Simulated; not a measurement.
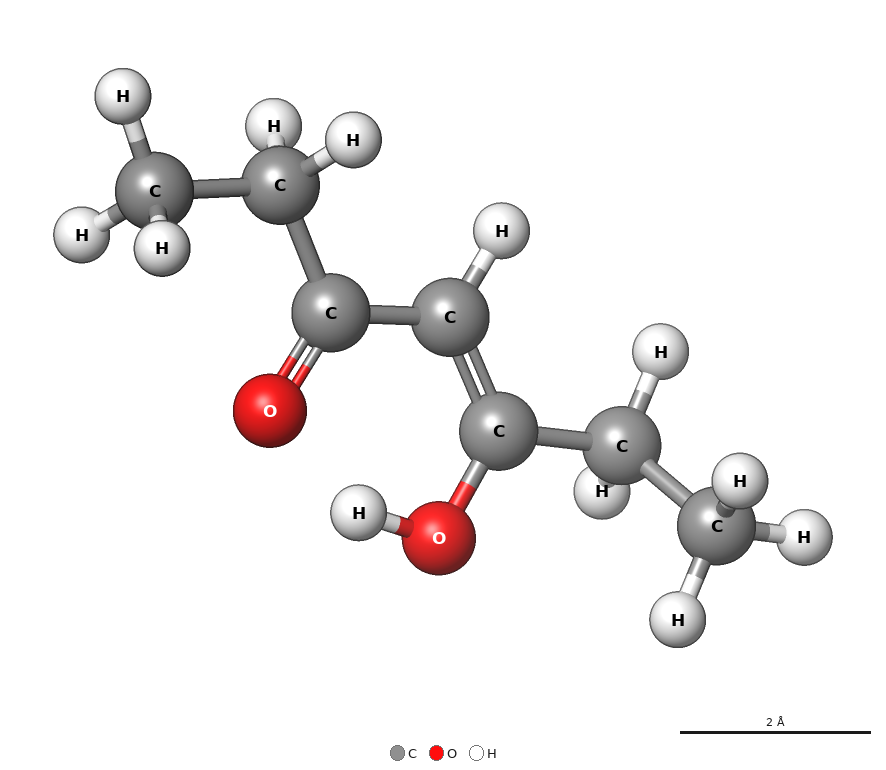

Starting geometry of the run.

Input:

```yaml
crystal:
  periodic: [false, false, false]
  atoms:
    - {symbol: C, position_ang: [2.720472, -2.323156, 1.012806]}
    - {symbol: C, position_ang: [2.155005, -1.302058, 0.049144]}
    - {symbol: C, position_ang: [0.882514, -0.649707, 0.522365]}
    - {symbol: O, position_ang: [0.393870, -0.960409, 1.620370]}
    - {symbol: C, position_ang: [0.263409, 0.328395, -0.323700]}
    - {symbol: C, position_ang: [-0.889896, 0.943031, 0.073868]}
    - {symbol: O, position_ang: [-1.457220, 0.658734, 1.223590]}
    - {symbol: C, position_ang: [-1.609841, 1.964820, -0.736875]}
    - {symbol: C, position_ang: [-3.022453, 1.521683, -1.103023]}
    - {symbol: H, position_ang: [3.640260, -2.756994, 0.616180]}
    - {symbol: H, position_ang: [2.942094, -1.868530, 1.979339]}
    - {symbol: H, position_ang: [2.007902, -3.129547, 1.191826]}
    - {symbol: H, position_ang: [2.877679, -0.501725, -0.150434]}
    - {symbol: H, position_ang: [1.949173, -1.750643, -0.930048]}
    - {symbol: H, position_ang: [0.706729, 0.582999, -1.276185]}
    - {symbol: H, position_ang: [-0.859946, -0.044668, 1.644042]}
    - {symbol: H, position_ang: [-1.658043, 2.884000, -0.142588]}
    - {symbol: H, position_ang: [-1.026494, 2.183533, -1.633059]}
    - {symbol: H, position_ang: [-3.001188, 0.620171, -1.719381]}
    - {symbol: H, position_ang: [-3.604115, 1.305859, -0.206270]}
    - {symbol: H, position_ang: [-3.534309, 2.304810, -1.664966]}
basis:
  gaussian: {orbitals: def2-SVP}
hamiltonian: {xc: {name: BLYP}, dispersion: d3bj}
md: {timestep: 0.5 fs, n_steps: 20, ensemble: nvt_nose_hoover, temperature: 1500, initial_velocities: maxwell_boltzmann, seed: 812}
```

Command:

```sh
dft run in.yaml --threads 4 --pin off --events-out ev --progress --plain --max-ram 66560MiB --backend cuda --devices 0, --max-vram 37GiB
```

What the program printed (its end):

```
mean field -11533.92484376 eV, -423.8639200330 hartree, gradient 3.5e-5 eV, S^2 0.000000; 1 other end points of the search recorded, 0 dependent functions left out
the calculation of the forces begins
reference -11533.92525218 eV, -423.8639350422 hartree; 35, 35 occupied and 151, 151 virtual orbitals, 2088 factors
md step    20: t =    10.00 fs  T =   727.9 K  F+E_penalty+E_count = -11534.93261335 eV  E_kin = 1.787619 eV  conserved = -11533.15008543 eV  (34 SCF iters, 3 dispersion substeps)
Total energy: -11534.93302177 eV, -423.9009698917 hartree
Atom 0 at     2.794461    -2.341409     1.137587 Å, force    -2.964185     3.387561    -2.041726 eV/Å
Atom 1 at     2.180790    -1.258331     0.022795 Å, force    -0.729627    -1.175415     2.705195 eV/Å
Atom 2 at     0.846355    -0.572061     0.519701 Å, force     0.553853    -3.669818     0.931615 eV/Å
Atom 3 at     0.299725    -1.128778     1.587024 Å, force     0.707679     2.694106    -2.322288 eV/Å
Atom 4 at     0.234472     0.368324    -0.399267 Å, force     3.045583    -1.784268     0.406873 eV/Å
Atom 5 at    -0.848279     0.998631     0.012834 Å, force    -0.595559    -0.203231     0.319761 eV/Å
Atom 6 at    -1.418900     0.708279     1.118191 Å, force    -1.414044    -0.287468     3.170581 eV/Å
Atom 7 at    -1.565009     1.966259    -0.700479 Å, force    -3.107150     1.045917     0.090679 eV/Å
Atom 8 at    -3.060439     1.465551    -0.948333 Å, force     0.057677     2.311730     0.013188 eV/Å
Atom 9 at     3.584290    -2.918055     0.817949 Å, force     2.052303    -1.786217    -1.382439 eV/Å
Atom 10 at     3.127057    -1.747597     1.923064 Å, force     0.866699     1.320446     2.190649 eV/Å
Atom 11 at     1.925514    -2.867543     1.484716 Å, force    -0.612622    -0.849369     0.277139 eV/Å
Atom 12 at     2.788012    -0.470101    -0.382551 Å, force     1.212940     0.523575    -0.222805 eV/Å
Atom 13 at     1.872082    -1.888559    -0.781789 Å, force    -0.460041    -0.611040    -1.427911 eV/Å
Atom 14 at     0.674011     0.609868    -1.355755 Å, force     0.512413     0.055744    -0.377381 eV/Å
Atom 15 at    -0.857922     0.014111     1.583446 Å, force     0.128398    -0.786396     0.350100 eV/Å
Atom 16 at    -1.453029     2.905062    -0.150381 Å, force    -0.416348     0.647610     0.168551 eV/Å
Atom 17 at    -1.221749     2.075352    -1.679988 Å, force     1.169501     0.604097    -2.015441 eV/Å
Atom 18 at    -2.877054     0.808104    -1.785235 Å, force    -0.621893    -1.142386    -0.417856 eV/Å
Atom 19 at    -3.758892     1.074412    -0.128135 Å, force     1.213861     0.404149    -0.730799 eV/Å
Atom 20 at    -3.467208     2.404839    -1.425084 Å, force    -0.599436    -0.699329     0.314315 eV/Å
Dipole moment:     0.033306     0.335651    -0.499791 e Å
```

The run converged.

Timing: the run behind this (21 atoms in its input) needed 20 s (wall time) on one NVIDIA H100 GPU, with 4 threads of AMD EPYC 7R13. The host and GPU were shared with other jobs. The program was a development build.
